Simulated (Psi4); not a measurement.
Run report: BH2Cl, frequency calculation (part 1 of 2)

System: BH2Cl.
Method: HF/cc-pVTZ, RHF (Psi4 1.11).

The run did not end well. The geometry was optimised with hf/cc-pVTZ.

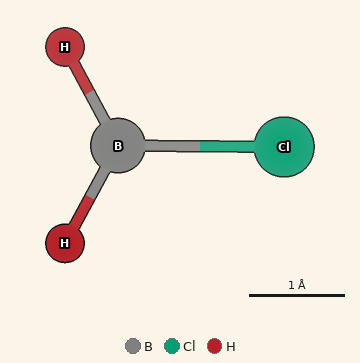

**Figure 1.** The structure as given in the input (ball-and-stick view, seen on its broad side). Bond lengths as drawn: B–Cl 1.75 Å and B–H 1.18 Å.

Input file (input.inp)
```
memory 1.6 GB

molecule {
  0 1
  B     -0.129726     0.025339    -0.082261
  Cl     1.369749    -0.396629     0.723741
  H     -1.112780    -0.549757     0.229085
  H     -0.102521     0.869418    -0.907403
  symmetry c1
}

set reference rhf
set puream true
set scf_type pk
set rotational_symmetry_number 2

e_tot, wfn = frequencies('scf/cc-pVTZ', return_wfn=True)
print_variables()
```

Hardware: 1 thread of Intel Xeon @ 2.50GHz (Skylake/Cascade Lake), 16 GiB of memory available, shared host.

Run as:
```bash
psi4 -i input.inp -o input.out -n 1
```

The program's output
```
Psi4 1.11 release

gradient() will perform analytic gradient computation.

   => Loading Basis Set <=

    Name: CC-PVTZ
    Role: ORBITAL
    Keyword: BASIS

         ---------------------------------------------------------
                                   SCF
                              RHF Reference
                        1 Threads,   1525 MiB Core
         ---------------------------------------------------------

  ==> Geometry <==

    Molecular point group: c1
    Full point group: C1

    Geometry (in Angstrom), charge = 0, multiplicity = 1:

       Center              X                  Y                   Z               Mass
    ------------   -----------------  -----------------  -----------------  -----------------
         B           -1.072463175082     0.301802453261    -0.576473295634    11.009305360000
         CL           0.427011824918    -0.120165546739     0.229528704366    34.968852682000
         H           -2.055517175082    -0.273293546739    -0.265127295634     1.007825032230
         H           -1.045258175082     1.145881453261    -1.401615295634     1.007825032230

  Running in c1 symmetry.

  Rotational constants: A =      7.73261  B =      0.51590  C =      0.48363 [cm^-1]
  Rotational constants: A = 231817.83074  B =  15466.33823  C =  14498.99924 [MHz]
  Nuclear repulsion =   37.476970799493309

  Charge       = 0
  Multiplicity = 1
  Electrons    = 24
  Nalpha       = 12
  Nbeta        = 12

  ==> Algorithm <==

  SCF Algorithm Type is PK.
  DIIS enabled.
  MOM disabled.
  Fractional occupation disabled.
  Guess Type is SAD.
  Energy threshold   = 1.00e-08
  Density threshold  = 1.00e-08
  Integral threshold = 1.00e-12

  ==> Primary Basis <==

  Basis Set: CC-PVTZ
    Blend: CC-PVTZ
    Number of shells: 34
    Number of basis functions: 92
    Number of Cartesian functions: 104
    Spherical Harmonics?: true
    Max angular momentum: 3

  ==> Integral Setup <==

  Using in-core PK algorithm.
   Calculation information:
      Number of atoms:                   4
      Number of AO shells:              34
      Number of primitives:            102
      Number of atomic orbitals:       104
      Number of basis functions:        92

      Integral cutoff                 1.00e-12
      Number of threads:                 1

  Performing in-core PK
  Using 18305562 doubles for integral storage.
  We computed 177232 shell quartets total.
  Whereas there are 177310 unique shell quartets.

  ==> DiskJK: Disk-Based J/K Matrices <==

    J tasked:                  Yes
    K tasked:                  Yes
    wK tasked:                  No
    Memory [MiB]:             1144
    Schwarz Cutoff:          1E-12

  Minimum eigenvalue in the overlap matrix is 2.0203872267E-03.
  Reciprocal condition number of the overlap matrix is 3.8430137347E-04.
    Using symmetric orthogonalization.

  ==> Pre-Iterations <==

  SCF Guess: Superposition of Atomic Densities via on-the-fly atomic UHF (no occupation information).

   -------------------------
    Irrep   Nso     Nmo
   -------------------------
     A         92      92
   -------------------------
    Total      92      92
   -------------------------

  ==> Iterations <==

                        Total Energy        Delta E     RMS |[F,P]|

   @RHF iter SAD:  -484.83576449667413   -4.84836e+02   0.00000e+00
   @RHF iter   1:  -485.38586540138806   -5.50101e-01   1.35841e-03 ADIIS/DIIS
   @RHF iter   2:  -485.39649291930789   -1.06275e-02   3.61560e-04 ADIIS/DIIS
   @RHF iter   3:  -485.39765285403132   -1.15993e-03   1.41405e-04 ADIIS/DIIS
   @RHF iter   4:  -485.39787436493037   -2.21511e-04   3.65426e-05 DIIS
   @RHF iter   5:  -485.39789573286498   -2.13679e-05   1.40907e-05 DIIS
   @RHF iter   6:  -485.39789858823860   -2.85537e-06   3.79843e-06 DIIS
   @RHF iter   7:  -485.39789880055554   -2.12317e-07   7.67514e-07 DIIS
   @RHF iter   8:  -485.39789880782871   -7.27317e-09   1.35330e-07 DIIS
   @RHF iter   9:  -485.39789880804648   -2.17767e-10   2.53813e-08 DIIS
   @RHF iter  10:  -485.39789880805563   -9.15179e-12   4.26701e-09 DIIS
  Energy and wave function converged.

  ==> Post-Iterations <==

    Orbital Energies [Eh]
    ---------------------

    Doubly Occupied:

       1A   -104.837809     2A    -10.564652     3A     -8.031149
       4A     -8.030262     5A     -8.029763     6A     -7.666332
       7A     -1.113488     8A     -0.708936     9A     -0.566349
      10A     -0.541420    11A     -0.485080    12A     -0.440697

    Virtual:

      13A      0.064890    14A      0.172000    15A      0.214360
      16A      0.246644    17A      0.276484    18A      0.280205
      19A      0.313284    20A      0.324471    21A      0.435567
      22A      0.436715    23A      0.469996    24A      0.509286
      25A      0.537156    26A      0.561160    27A      0.631155
      28A      0.654853    29A      0.702479    30A      0.792886
      31A      0.827514    32A      0.852747    33A      0.865258
      34A      0.948360    35A      0.959320    36A      1.101155
      37A      1.171303    38A      1.188098    39A      1.196802
      40A      1.393652    41A      1.473673    42A      1.538237
      43A      1.564388    44A      1.672259    45A      1.720030
      46A      1.859750    47A      1.898043    48A      1.938851
      49A      2.016221    50A      2.063822    51A      2.095727
      52A      2.158773    53A      2.193555    54A      2.201893
      55A      2.212561    56A      2.279845    57A      2.288044
      58A      2.341072    59A      2.376794    60A      2.415430
      61A      2.441328    62A      2.579434    63A      2.586085
      64A      2.620322    65A      2.626173    66A      2.666364
      67A      2.674713    68A      2.764248    69A      2.927230
      70A      2.947540    71A      3.246491    72A      3.380098
      73A      3.405755    74A      3.656671    75A      3.658627
      76A      3.858577    77A      3.898560    78A      3.992611
      79A      4.200481    80A      4.245855    81A      4.257731
      82A      4.415576    83A      4.540489    84A      4.648454
      85A      4.707183    86A      4.727974    87A      4.918441
      88A      4.981055    89A      5.158395    90A      5.563283
      91A      5.662509    92A      9.058787

    Final Occupation by Irrep:
              A
    DOCC [    12 ]
    NA   [    12 ]
    NB   [    12 ]

  @RHF Final Energy:  -485.39789880805563

   => Energetics <=

    Nuclear Repulsion Energy =             37.4769707994933086
    One-Electron Energy =                -743.7178645674696327
    Two-Electron Energy =                 220.8429949599207021
    Total Energy =                       -485.3978988080556292

Computation Completed

Properties will be evaluated at   0.000000,   0.000000,   0.000000 [a0]

Properties computed using the SCF density matrix

 Multipole Moments:

 ------------------------------------------------------------------------------------
     Multipole            Electronic (a.u.)      Nuclear  (a.u.)        Total (a.u.)
 ------------------------------------------------------------------------------------

 L = 1.  Multiply by 2.5417464519 to convert [e a0] to [Debye]
 Dipole X            :          1.9352757           -2.2750228           -0.3397470
 Dipole Y            :         -0.5446035            0.6402125            0.0956090
 Dipole Z            :          1.0402614           -1.2228816           -0.1826203
 Magnitude           :                                                    0.3973906

 ------------------------------------------------------------------------------------

	total time  =          4 seconds =       0.07 minutes

         ------------------------------------------------------------
                                   SCF GRAD
         ------------------------------------------------------------

  ==> Geometry <==

    Molecular point group: c1
    Full point group: C1

    Geometry (in Angstrom), charge = 0, multiplicity = 1:

       Center              X                  Y                   Z               Mass
    ------------   -----------------  -----------------  -----------------  -----------------
         B           -1.072463175082     0.301802453261    -0.576473295634    11.009305360000
         CL           0.427011824918    -0.120165546739     0.229528704366    34.968852682000
         H           -2.055517175082    -0.273293546739    -0.265127295634     1.007825032230
         H           -1.045258175082     1.145881453261    -1.401615295634     1.007825032230

  Nuclear repulsion =   37.476970799493309

  ==> Basis Set <==

  Basis Set: CC-PVTZ
    Blend: CC-PVTZ
    Number of shells: 34
    Number of basis functions: 92
    Number of Cartesian functions: 104
    Spherical Harmonics?: true
    Max angular momentum: 3

  ==> DirectJKGrad: Integral-Direct SCF Gradients <==

    Gradient:                    1
    J tasked:                  Yes
    K tasked:                  Yes
    wK tasked:                  No
    Integrals threads:           1
    Schwarz Cutoff:          1E-12

  -Total Gradient:
     Atom            X                  Y                   Z
    ------   -----------------  -----------------  -----------------
       1        0.000000204154    -0.000000055637     0.000000790564
       2        0.000000923686    -0.000000323652     0.000000394344
       3       -0.000000630997    -0.000000028436    -0.000000394882
       4       -0.000000496849     0.000000407727    -0.000000790028

	total time  =         10 seconds =       0.17 minutes

  Based on options and gradient (rms=5.30E-07), recommend projecting translations and projecting rotations.
hessian() will perform analytic frequency computation.

   => Loading Basis Set <=

    Name: CC-PVTZ
    Role: ORBITAL
    Keyword: BASIS

         ---------------------------------------------------------
                                   SCF
                              RHF Reference
                        1 Threads,   1525 MiB Core
         ---------------------------------------------------------

  ==> Geometry <==

    Molecular point group: c1
    Full point group: C1

    Geometry (in Angstrom), charge = 0, multiplicity = 1:

       Center              X                  Y                   Z               Mass
    ------------   -----------------  -----------------  -----------------  -----------------
         B           -1.072463175082     0.301802453261    -0.576473295634    11.009305360000
         CL           0.427011824918    -0.120165546739     0.229528704366    34.968852682000
         H           -2.055517175082    -0.273293546739    -0.265127295634     1.007825032230
         H           -1.045258175082     1.145881453261    -1.401615295634     1.007825032230

  Running in c1 symmetry.

  Rotational constants: A =      7.73261  B =      0.51590  C =      0.48363 [cm^-1]
  Rotational constants: A = 231817.83074  B =  15466.33823  C =  14498.99924 [MHz]
  Nuclear repulsion =   37.476970799493309

  Charge       = 0
  Multiplicity = 1
  Electrons    = 24
  Nalpha       = 12
  Nbeta        = 12

  ==> Algorithm <==

  SCF Algorithm Type is PK.
  DIIS enabled.
  MOM disabled.
  Fractional occupation disabled.
  Guess Type is SAD.
  Energy threshold   = 1.00e-08
  Density threshold  = 1.00e-08
  Integral threshold = 1.00e-12

  ==> Primary Basis <==

  Basis Set: CC-PVTZ
    Blend: CC-PVTZ
    Number of shells: 34
    Number of basis functions: 92
    Number of Cartesian functions: 104
    Spherical Harmonics?: true
    Max angular momentum: 3

  ==> Integral Setup <==

  Using in-core PK algorithm.
   Calculation information:
      Number of atoms:                   4
      Number of AO shells:              34
      Number of primitives:            102
      Number of atomic orbitals:       104
      Number of basis functions:        92

      Integral cutoff                 1.00e-12
      Number of threads:                 1

  Performing in-core PK
  Using 18305562 doubles for integral storage.
  We computed 177232 shell quartets total.
  Whereas there are 177310 unique shell quartets.

  ==> DiskJK: Disk-Based J/K Matrices <==

    J tasked:                  Yes
    K tasked:                  Yes
    wK tasked:                  No
    Memory [MiB]:             1144
    Schwarz Cutoff:          1E-12

  Minimum eigenvalue in the overlap matrix is 2.0203872267E-03.
  Reciprocal condition number of the overlap matrix is 3.8430137347E-04.
    Using symmetric orthogonalization.

  ==> Pre-Iterations <==

  SCF Guess: Superposition of Atomic Densities via on-the-fly atomic UHF (no occupation information).

   -------------------------
    Irrep   Nso     Nmo
   -------------------------
     A         92      92
   -------------------------
    Total      92      92
   -------------------------

  ==> Iterations <==
```

Timing: the Psi4 run behind this (4 atoms in its input) was stopped at its time limit after 90 s of wall time on one thread of Intel Xeon Platinum 8259CL (Skylake/Cascade Lake). The machine was shared with other jobs, which can slow a run.
